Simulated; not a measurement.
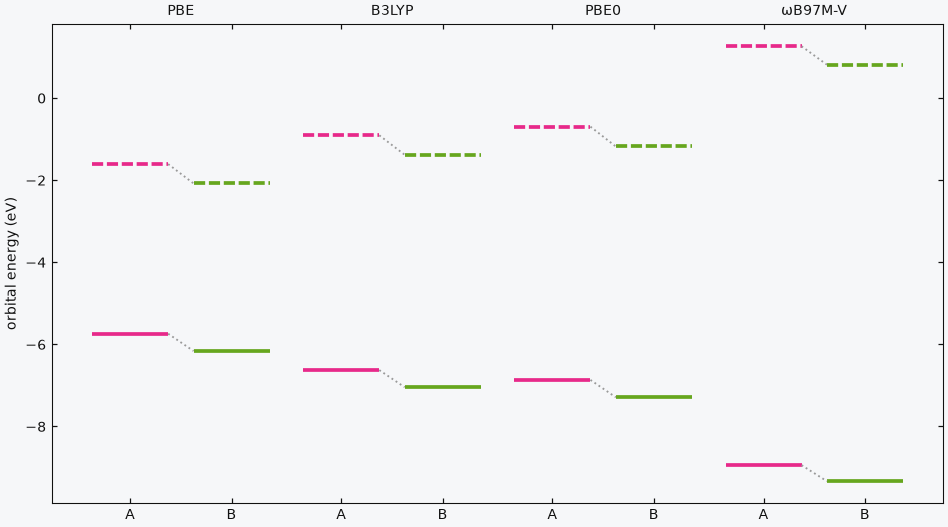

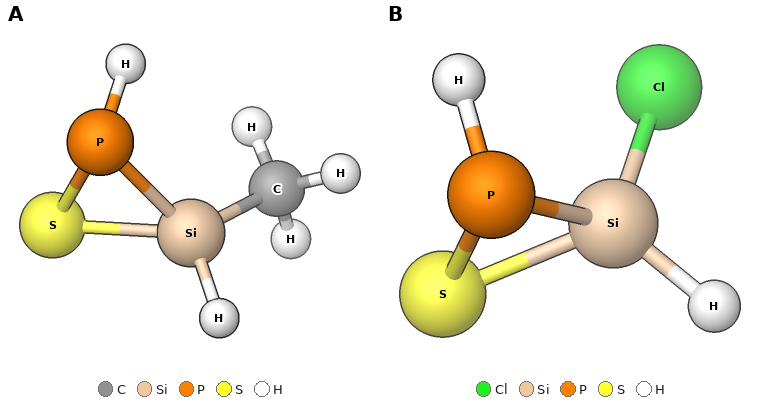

One change: A, CH₅PSSi (SMILES C[Si@H]1PS1), becomes B, SiPH₂SCl (SMILES Cl[Si@H]1PS1). CH₃ on Si is replaced by Cl. HOMO (solid) and LUMO (dashed) computed in def2-TZVPP at PBE0-D4/def2-TZVP geometries, both minima by their frequencies, gas phase. Empty levels above zero depend strongly on the basis.

> What does the change do to HOMO and LUMO?

PBE: the HOMO falls by 0.42 eV, the LUMO falls by 0.47 eV, and the separation goes from 4.13 to 4.08 eV. B3LYP: the HOMO falls by 0.42 eV, the LUMO falls by 0.47 eV, and the separation goes from 5.72 to 5.66 eV. PBE0: the HOMO falls by 0.42 eV, the LUMO falls by 0.48 eV, and the separation goes from 6.17 to 6.11 eV. ωB97M-V: the HOMO falls by 0.39 eV, the LUMO falls by 0.45 eV, and the separation goes from 10.21 to 10.15 eV.

> Do the functionals agree on the effect?

They agree on the direction for both levels; the HOMO shift lies between −0.42 and −0.39 eV and the LUMO shift between −0.48 and −0.45 eV, while the separations themselves differ by up to 6.1 eV between functionals.
